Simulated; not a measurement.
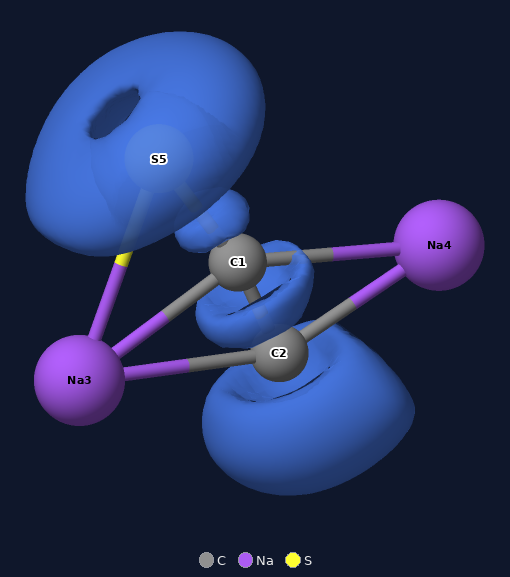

Figure. C$_{2}$Na$_{2}$S. Isosurface of the ELF at 0.8 (blue), seen at a tilt. Core shells and regions of very low density are left out.

Geometry: r2SCAN-D4/def2-SVP.

Level of theory: isolated molecule in a Gaussian basis; Kohn-Sham density functional theory, functional PBE0.

Input

```
crystal:
  periodic: [false, false, false]
  atoms:
    - {symbol: C, position_ang: [0.559258, -0.405093, -0.582652]}
    - {symbol: C, position_ang: [0.796681, -1.413360, 0.159412]}
    - {symbol: Na, position_ang: [-1.631832, -0.915680, -0.148975]}
    - {symbol: Na, position_ang: [2.975702, -1.008526, -0.199760]}
    - {symbol: S, position_ang: [-0.077436, 0.867444, -1.510172]}
basis:
  gaussian: {orbitals: def2-TZVPD}
hamiltonian: {xc: pbe0}
output: {forces: true, orbitals: {seedname: orbitals}}
```

Launched as:

```sh
dft run input.yaml --threads 2 --pin off --max-ram 4350MiB --events-out events.jsonl --progress --plain --runs-dir runs
```

**Describe the localisation domains.**

At this value the surface marks out one region between bonded C–C atoms (shared pairs), one region between bonded C–S atoms (shared pairs), one lobe on C, pointing away from the bonds (lone pairs) and one region wrapped around S (its valence shell). Along the contacts the grid gives the following. C–C (1.27 Å): the ELF peaks at about 0.90 between the atoms; a short, multiple covalent bond. C–S (1.70 Å): the ELF peaks at about 0.90 between the atoms: localised, covalent bonding.

The run behind this (5 atoms in its input) needed 6.9 s on 2 threads of Arm Neoverse V1. The host was shared, and the program was a development build.
